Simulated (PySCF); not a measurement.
Run report: C5H10Si2, excited-state calculation

The run: excited-state calculation of C5H10Si2, SMILES C=C1C=CC[Si@H]1[SiH3]. Method and program: TDDFT CAM-B3LYP/def2-SVPD, vertical, gas phase, core orbitals frozen in the response (PySCF 2.14.0).

The geometry comes from this level: GFN2-xTB. It belongs to a series of runs on one base structure; here: C-C bond made double.

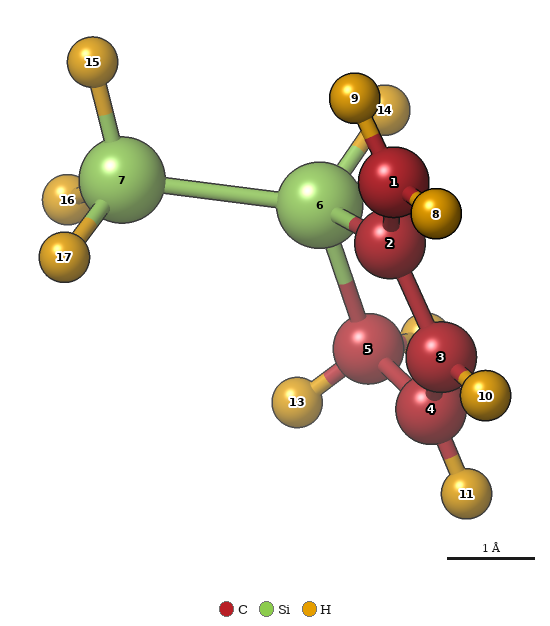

Fig. 1: The structure as given in the input (ball-and-stick view, seen at an oblique angle; atoms are numbered from 1 in the order of the input).

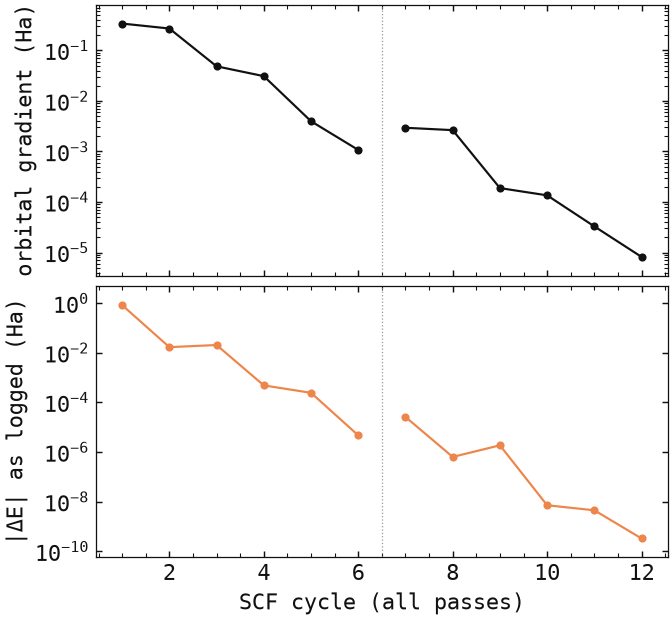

Fig. 2: Convergence of the self-consistent field: orbital gradient and size of the energy change against the SCF cycle. The dotted line marks the change from a coarse to the final integration grid. The first 6 cycles use a coarse grid, the final grid takes over at cycle 7, and the field converges after 12 cycles in all.

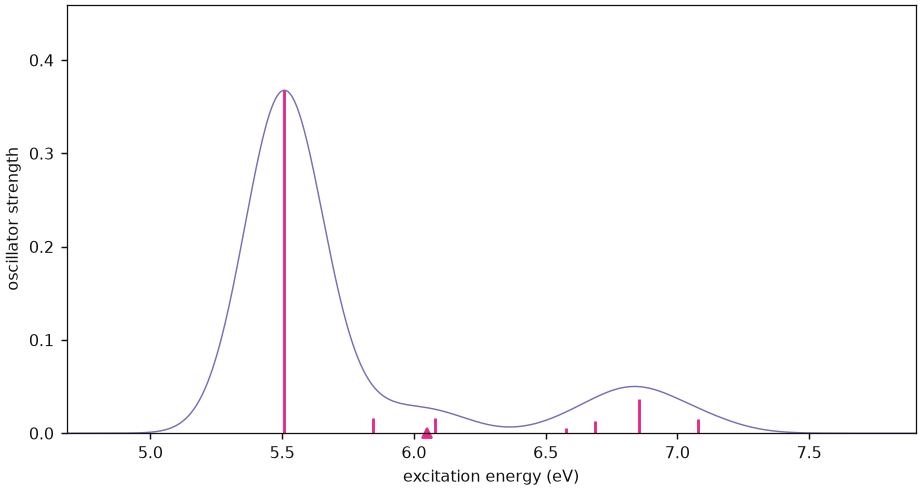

Fig. 3: Computed excitations as sticks (degenerate states added up, dark ones marked on the axis), with a Gaussian envelope of 0.35 eV full width at half maximum, scaled to the tallest. Of the 8 states the lowest lies at 5.51 eV (f = 0.368); the strongest line is at 5.51 eV, or 225 nm (f = 0.368).

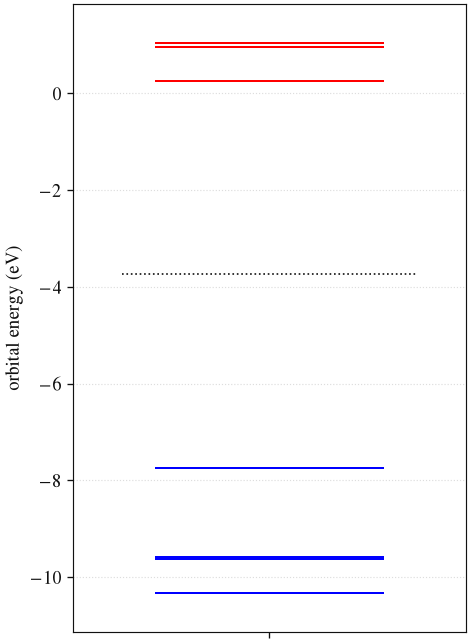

Fig. 4: Orbital energies near the frontier; the dotted line parts filled from empty levels, and levels within 0.02 eV of each other stand side by side. Highest filled −7.74 eV, lowest empty 0.25 eV, 7.99 eV apart.

The input and output of the run follow.

**Input file**
```
{"job": {"kind": "uv", "xc": "CAM-B3LYP", "basis": "def2-SVPD", "nstates": 8, "ntriplets": 3}, "charge": 0, "multiplicity": 1}
C     -0.683420     2.340700     0.063891
C     -0.734220     1.013081    -0.021564
C     -1.668348     0.299982    -0.877126
C     -1.612202    -1.029677    -0.872291
C     -0.606695    -1.709623     0.001504
Si     0.336969    -0.277607     0.863710
Si     2.593678    -0.180456     0.375491
H     -1.347928     2.978514    -0.500398
H      0.022242     2.840491     0.706215
H     -2.371538     0.856028    -1.480971
H     -2.268343    -1.640795    -1.477107
H     -1.117608    -2.374574     0.700320
H      0.035024    -2.350483    -0.608032
H      0.000954    -0.278214     2.302460
H      3.277090     0.792045     1.230400
H      3.261072    -1.467762     0.594952
H      2.876274     0.200381    -1.011363
```

The first line tells a small driver script what to run in PySCF; the rest is the geometry in Å.

Launch command:
```bash
OMP_NUM_THREADS=1 python <driver script> task.json out
```

**The program's output**
```
coarse grid: 14880 points
cycle   1  E = -774.9126767465  dE =  8.299e-01  |g| = 3.398e-01  |ddm| = 7.666e+00
cycle   2  E = -774.9294668475  dE = -1.679e-02  |g| = 2.712e-01  |ddm| = 1.207e+00
cycle   3  E = -774.9499336313  dE = -2.047e-02  |g| = 4.845e-02  |ddm| = 6.321e-01
cycle   4  E = -774.9504159799  dE = -4.823e-04  |g| = 3.095e-02  |ddm| = 1.444e-01
cycle   5  E = -774.9506581961  dE = -2.422e-04  |g| = 3.966e-03  |ddm| = 6.457e-02
cycle   6  E = -774.9506628680  dE = -4.672e-06  |g| = 1.073e-03  |ddm| = 1.249e-02
final grid: 133616 points
cycle   7  E = -775.0662702855  dE = -2.581e-05  |g| = 2.945e-03  |ddm| = 9.309e-02
cycle   8  E = -775.0662709176  dE = -6.321e-07  |g| = 2.645e-03  |ddm| = 1.415e-02
cycle   9  E = -775.0662727727  dE = -1.855e-06  |g| = 1.886e-04  |ddm| = 5.472e-03
cycle  10  E = -775.0662727798  dE = -7.120e-09  |g| = 1.355e-04  |ddm| = 7.204e-04
cycle  11  E = -775.0662727843  dE = -4.460e-09  |g| = 3.289e-05  |ddm| = 2.849e-04
cycle  12  E = -775.0662727846  dE = -3.256e-10  |g| = 8.184e-06  |ddm| = 7.861e-05
converged SCF energy = -775.0662727846

Static polarisability (au): isotropic 114.622, principal 88.265 122.372 133.229

Singlet excitations
state   eV       nm        f      main configurations
  1   5.5075    225.1   0.36769   H->L 0.95
  2   5.8458    212.1   0.01664   H->L+1 0.85
  3   6.0484    205.0   0.00412   H-1->L 0.65, H->L+2 0.18
  4   6.0809    203.9   0.01673   H->L+2 0.67, H-1->L 0.20
  5   6.5777    188.5   0.00589   H->L+4 0.41, H->L+3 0.37
  6   6.6864    185.4   0.01329   H->L+5 0.49, H->L+3 0.23
  7   6.8526    180.9   0.03722   H-2->L 0.78
  8   7.0783    175.2   0.01507   H->L+6 0.67, H->L+3 0.11

Triplet excitations (Tamm-Dancoff, eV): 3.1535 4.9253 5.6833
```

**Key numbers**

```json
{"quantity": "outcome", "value": "converged"}
{"quantity": "total energy", "value": "−775.066273 hartree"}
{"quantity": "HOMO", "value": "−7.74 eV"}
{"quantity": "LUMO", "value": "0.25 eV"}
{"quantity": "dipole moment", "value": "0.64 D"}
{"quantity": "mean polarisability", "value": "114.62 a.u."}
{"quantity": "lowest singlet excitation", "value": "5.51 eV"}
{"quantity": "hardware", "value": "1 CPU thread, shared host"}
{"quantity": "wall time", "value": "53 s"}
{"quantity": "peak memory", "value": "0.99 GiB"}
```

Hardware used: one thread of Arm Neoverse V2. The machine was shared with other jobs.
